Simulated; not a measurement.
**H₄Si₃: density, localisation and related maps**

The calculation's input:

```
crystal:
  periodic: [false, false, false]
  atoms:
    - symbol: Si
      position_ang: [-2.737112, -1.766384, 2.137495]
    - symbol: Si
      position_ang: [-1.425527, -3.519486, 1.924126]
    - symbol: Si
      position_ang: [-1.227784, -2.473094, -0.033212]
    - symbol: H
      position_ang: [-1.335474, -4.947850, 2.291680]
    - symbol: H
      position_ang: [-2.022412, -1.214556, 0.667220]
    - symbol: H
      position_ang: [-2.001177, -2.748858, -1.273316]
    - symbol: H
      position_ang: [-0.010100, -1.699045, -0.390476]
basis:
  gaussian:
    orbitals: def2-TZVPD
hamiltonian:
  xc: pbe0
output:
  forces: true
  orbitals: {seedname: orbitals}
```

Command:

```sh
dft run input.yaml --threads 2 --pin off --max-ram 4350MiB --events-out events.jsonl --progress --plain --runs-dir runs
```

Geometry: r2SCAN-D4/def2-TZVP.

Method: isolated molecule in a Gaussian basis; Kohn-Sham density functional theory, functional PBE0.

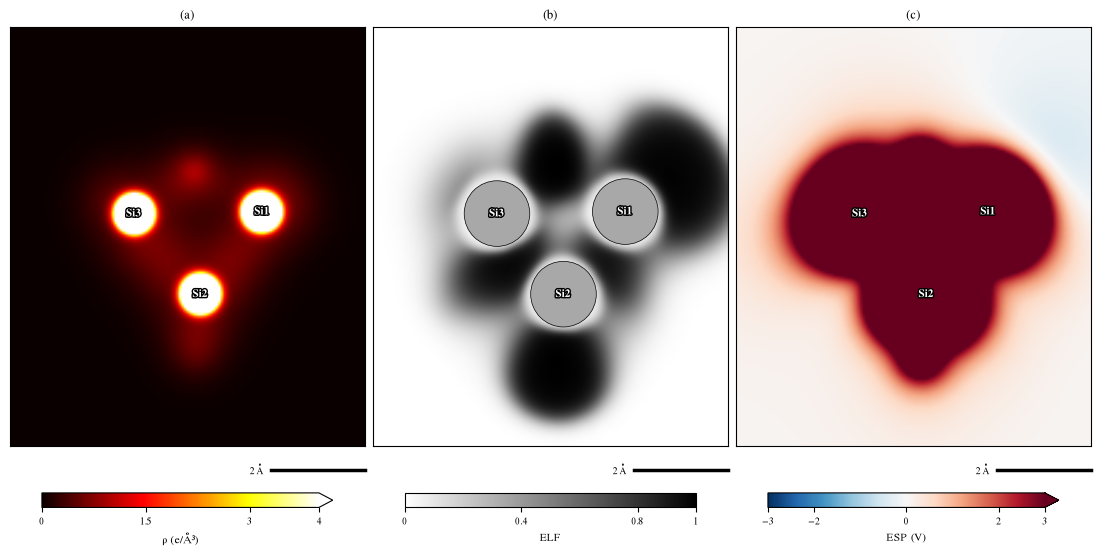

Figure 1. (a) total electron density; (b) electron localisation function; (c) molecular electrostatic potential on the plane of atoms Si1, Si2 and Si3. Grey discs cover the atomic cores in the ELF map.

Question: What does the map show?

Answer:
- The plane passes through Si nuclei.
- Si–Si (2.20 Å): ρ is about 0.65 e/Å³ halfway; the ELF peaks at about 0.90 between the atoms (a covalent bond).
- The ELF also peaks beside Si1, away from the bonds: lone-pair regions.
- In this plane, outside the dense part of the molecule, the potential is most negative (−0.4 V) near Si1.

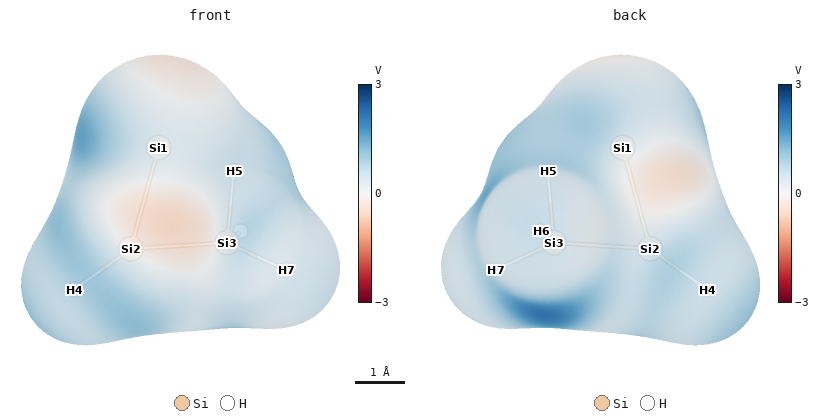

Figure 2. The molecular electrostatic potential painted on the density surface at 0.004 e/bohr³, seen from the front and from behind; the colour scale runs from red (negative) to blue (positive).

Question: Which sites attract a positive test charge, and which a negative one?

Answer: A positive charge is drawn to the negative regions and a negative charge to the positive ones. The most negative region (about −0.6 V) lies over Si1, the most positive (about +2.1 V) over Si3.

Question: How polar is the molecule by this calculation?

Answer: Its dipole moment is 1.01 D.

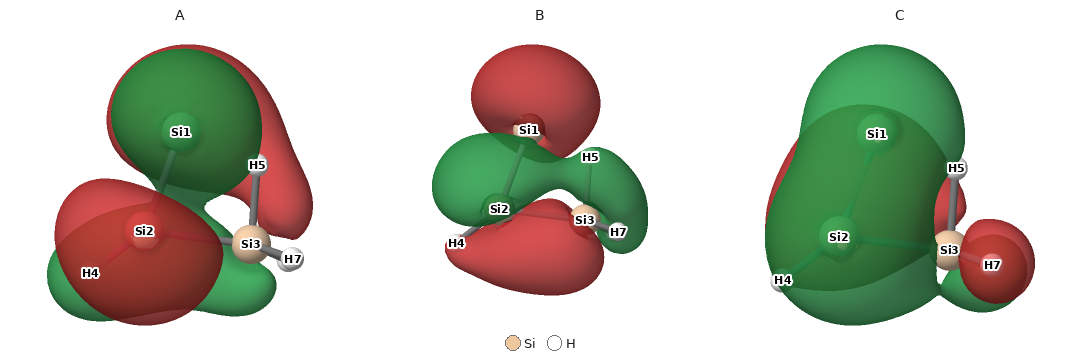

Figure 3. Three frontier orbitals at ±0.06 Å⁻³ᐟ² (green and red are the two phases), in no order.

Question: Which picture is the HOMO−1, the HOMO and the LUMO?

Answer: B is the HOMO−1 (−6.58 eV). It lies mainly on Si1 (about 45 %), Si2 (about 30 %) and Si3 (about 20 %). C is the HOMO (−6.08 eV). It lies mainly on Si2 (about 40 %), Si1 (about 40 %) and Si3 (about 10 %). A is the LUMO (−2.11 eV). By Hirshfeld shares it lies mainly on Si1 (about 45 %), Si2 (about 35 %) and Si3 (about 10 %).

Question: What is the HOMO–LUMO gap?

Answer: 3.97 eV between the orbital energies.

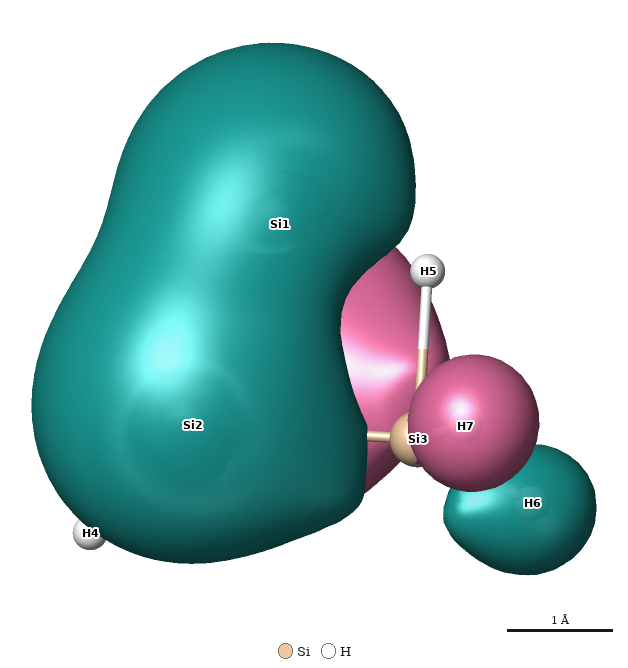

Figure 4. One frontier orbital at ±0.08 Å⁻³ᐟ² (teal and pink are the two phases), seen at a tilt.

Question: Which orbital is it: HOMO or LUMO?

Answer: The HOMO, at −6.08 eV. Its weight (Hirshfeld) is mainly on Si2 (about 40 %), Si1 (about 40 %) and Si3 (about 10 %).

Cost: the run behind this (7 atoms in its input) took 4.5 s of wall time on 2 threads of Arm Neoverse V1. The host was shared with other jobs. The program was a development build.
